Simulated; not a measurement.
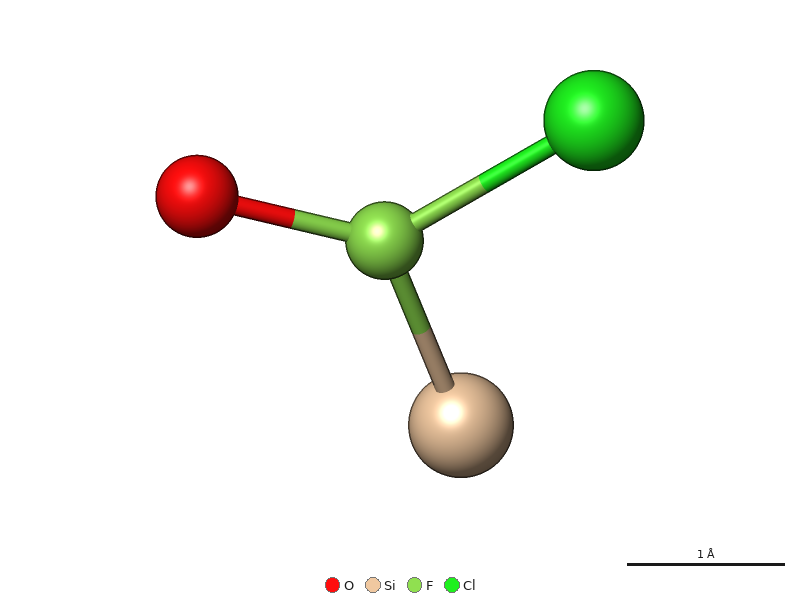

The structure as it stands in the input.

Input file:

```yaml
crystal:
  periodic: [false, false, false]
  atoms:
    - {symbol: O, position_ang: [0.960563, 0.628473, 0.840090]}
    - {symbol: Si, position_ang: [0.051566, -1.546529, -0.073812]}
    - {symbol: F, position_ang: [0.137785, 0.008800, 0.114389]}
    - {symbol: Cl, position_ang: [-1.035273, 0.641995, -0.806155]}
basis:
  gaussian: {orbitals: def2-SVP}
hamiltonian: {xc: pbe, dispersion: d4}
relax: {f_tol: 0.03, max_steps: 250}
```

It was started with:

```sh
dft run in.yaml --threads 2 --pin off --events-out ev --progress --plain --max-ram 4352MiB
```

Output (its end):

```
682 factors; their error is unknown
mean field -25137.88929921 eV, -923.8003926724 hartree, gradient 1.0e-5 eV, S^2 0.000000; 1 other end points of the search recorded, 0 dependent functions left out
the calculation of the forces begins
reference -25137.88932211 eV, -923.8003935140 hartree; 24, 24 occupied and 40, 40 virtual orbitals, 682 factors
Total energy: -25137.98645888 eV, -923.8039632246 hartree
Atom 0 at     1.118185     0.290174     0.505672 Å, force    -0.012679    -0.001601     0.000418 eV/Å
Atom 1 at     0.162889    -0.955606    -0.390371 Å, force     0.004227    -0.000474     0.009470 eV/Å
Atom 2 at    -0.024837     0.114025     1.450260 Å, force     0.009588    -0.002428    -0.005159 eV/Å
Atom 3 at    -1.141596     0.284147    -1.491048 Å, force    -0.001135     0.004503    -0.004728 eV/Å
Dipole moment:     0.045332    -0.212183    -0.053691 e Å
```

Run time: the run behind this (4 atoms in its input) needed 10 s (wall time) on 2 threads of Intel Xeon Platinum 8488C. The host was shared, so the time is rough. The program was a development build.
